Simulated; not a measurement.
# Layer-resolved density of states of 12 layers of KCl(110)

The density of states of 12 layers of KCl(110), projected onto the atoms of each layer (PBE, 6 × 4 k-points in the plane). Symbols along the top name the layers, the dashed line is the valence edge. The brightest or darkest 1 % of values share one colour.

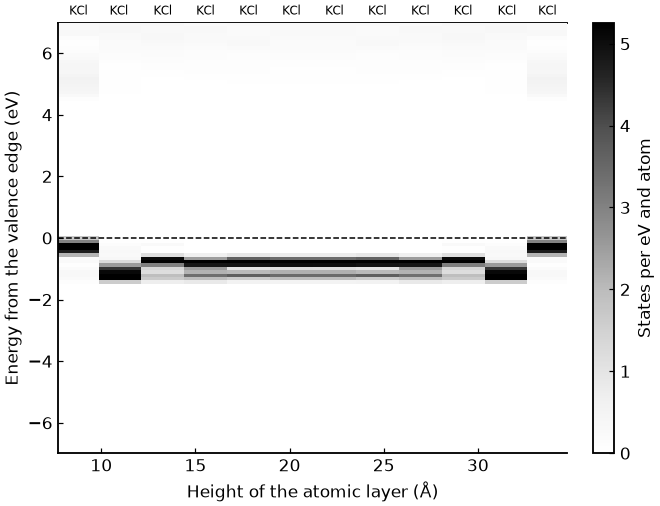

On this mesh of k-points the gap is 4.40 eV, and no layer has states in it.

Unless a measurement is named, the values are calculated.

Measured cost: 68 s on 4 threads of Arm Neoverse V1, shared host (SCF and DOS, PBE, KCl, 24 atoms, k-mesh 6×4×1, cutoff 420 eV).
